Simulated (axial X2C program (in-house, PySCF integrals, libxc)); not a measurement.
# Run report: RaLi⁺, relativistic diatomic calculation

- system: RaLi⁺, single determinant with Ω = 0.
- method: r2SCAN, two-component X2C with atomic mean-field Coulomb and Gaunt terms, Ra dyall-cv3z, Li dyall-cv3z (cores contracted) (axial X2C program (in-house, PySCF integrals, libxc))

### Key numbers

```
                 quantity                                                                  value
                  outcome                                                              converged
           bond length rₑ                                                                3.647 Å
                       ωₑ                                                             218.9 cm⁻¹
    energy at the minimum                                                   −25006.65489 hartree
depth below the fragments                                                                1.14 eV
                 hardware  1 thread of AMD EPYC (Zen 3), 24 GiB of memory available, shared host
                wall time                                                                  4.4 s
```

### Input
```
{"zs": [88, 3], "q": 1, "bas": ["dyall-cv3z", "dyall-cv3z"], "levels": ["PBE0", "HF", "r2SCAN"], "cc": true, "r0": 3.34, "thr": -2.0, "nmax": 90, "npts": 10, "nst": 2, "ntry": 6}
```

The line is the task of a batch: nuclear charges, charge, bases, the levels to run, a first guess of the distance and further settings. This report covers r2SCAN with spin-orbit coupling. The log is that of the reference distance 3.626 Å.

The run was one of a batch that the task file lists, launched with:
```bash
python <driver script> task.json out
```

### The program's output
```
two-component X2C + atomic mean field  r2SCAN
basis functions 220  fitting functions 1124  grid points 5091
iter        total energy     max residual
   1     -25006.650126560     4.56e-01
   2     -25006.654648303     6.55e-03
   3     -25006.654632716     6.55e-03
   4     -25006.654872036     3.74e-04
   5     -25006.654866378     5.34e-04
   6     -25006.654883297     3.39e-05
   7     -25006.654883386     1.83e-05
   8     -25006.654883411     3.80e-06
   9     -25006.654883413     7.79e-07
converged
one-electron -34052.77347149  Coulomb 9483.14567628  exact exchange 0.00000000  xc functional -449.53407800  nuclear repulsion 38.52807051  atomic mean-field constant -26.02108071
```

### The points of the curve

```
R (Å)    E (hartree)  dipole (D; origin at the first atom, positive when the second is positive)  highest filled (eV)  lowest empty (eV)
3.155  −25006.647305                                                                        4.10                −7.58              −5.70
3.300  −25006.651495                                                                        4.44                −7.51              −5.62
3.408  −25006.653410                                                                        4.71                −7.45              −5.59
3.517  −25006.654483                                                                        5.01                −7.40              −5.58
3.626  −25006.654883                                                                        5.33                −7.35              −5.58
3.753  −25006.654663                                                                        5.73                −7.29              −5.59
3.880  −25006.653875                                                                        6.15                −7.23              −5.60
4.043  −25006.652262                                                                        6.73                −7.16              −5.61
4.242  −25006.649672                                                                        7.48                −7.08              −5.63
4.532  −25006.645290                                                                        8.62                −6.97              −5.67
```

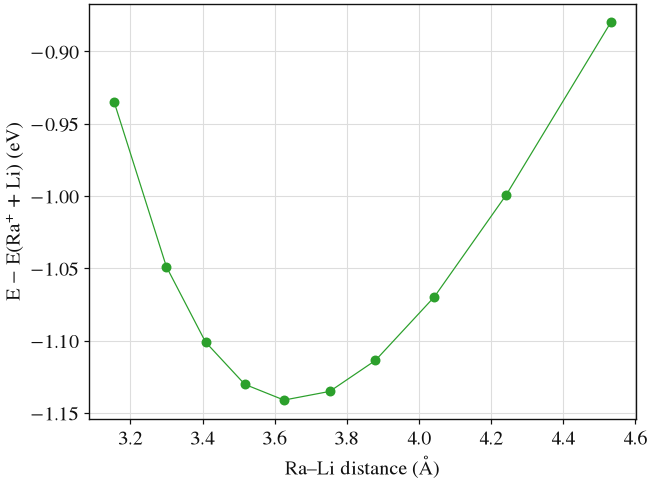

Fig. 1: Energy at 10 bond lengths, for one set of occupations held fixed; the line joins the points. A polynomial of degree 6 through 9 points gives rₑ = 3.647 Å, ωₑ = 218.9 cm⁻¹, ωₑxₑ = 1.3 cm⁻¹ and Bₑ = 0.1863 cm⁻¹. The minimum lies 1.14 eV below Ra⁺ + Li, each computed as one determinant at the same level.

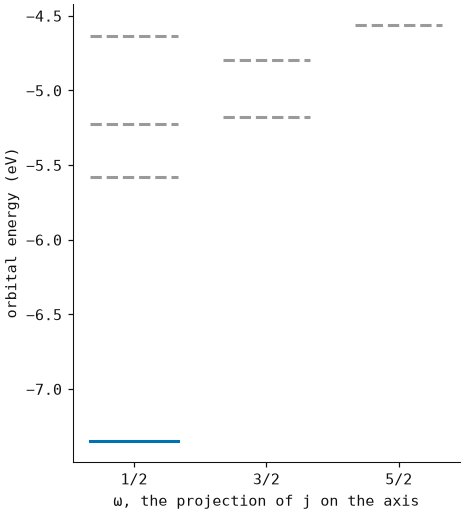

Fig. 2: Orbital energies near the frontier at 3.63 Å, filled (solid) and empty (dashed); the Kramers partners at −ω are degenerate and not drawn. The highest filled spinor (1/2; 48 % Ra s, 30 % Li s) lies at −7.35 eV, the lowest empty one (1/2; 36 % Ra d, 26 % Ra s) at −5.58 eV.
